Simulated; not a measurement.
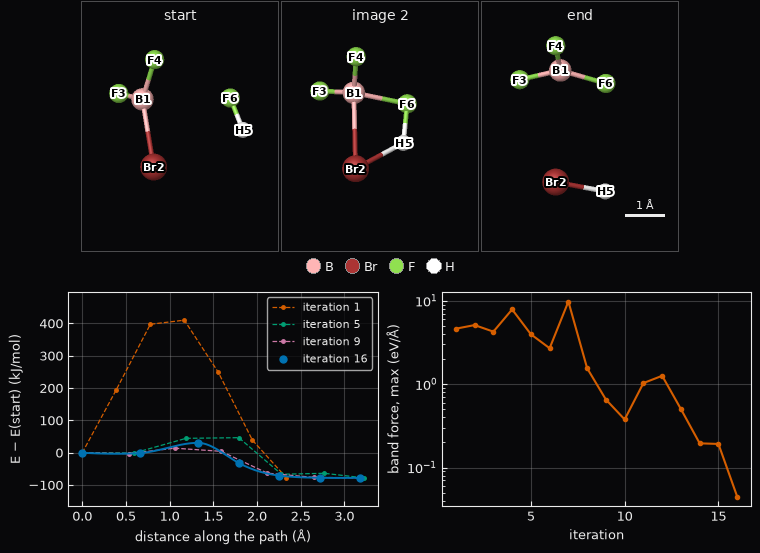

A search for the minimum-energy path of BHBrF3, made up at the start of BBrF₂ and HF by the nudged elastic band. Images are numbered from 0 (start) to 6 (end). The plot follows the band through its iterations. The picture is a ball-and-stick view, seen at a tilt.

Theory: RKS PBE0-D4/def2-SVP. Set-up: 5 movable images; climbing image.

### Did the band converge, and can the barrier be trusted?

The run is converged, with reservations. The band converged in 16 iterations. The largest component of the band force went from 4.6 to 0.045 eV/Å. The climbing image converged on the top of the path. Its curvatures weren't checked. The largest force component is 0.17 eV/Å at the start and 0.05 eV/Å at the end; unless such forces sit on atoms held in place, that end is no minimum, and the barrier measured from it can be far off. The first iteration put the highest image at 410.3 kJ/mol. The energy climbs by 30.7 kJ/mol to image 2 and then falls by 108.2 kJ/mol, so the end point sits at −77.5 kJ/mol.

Limits of the set-up: the start holds two separate molecules, 2.6 Å apart at their closest, whose relative position is a soft coordinate.

The run took 2.3 min on 4 threads of Arm Neoverse V1, with other jobs on the host.
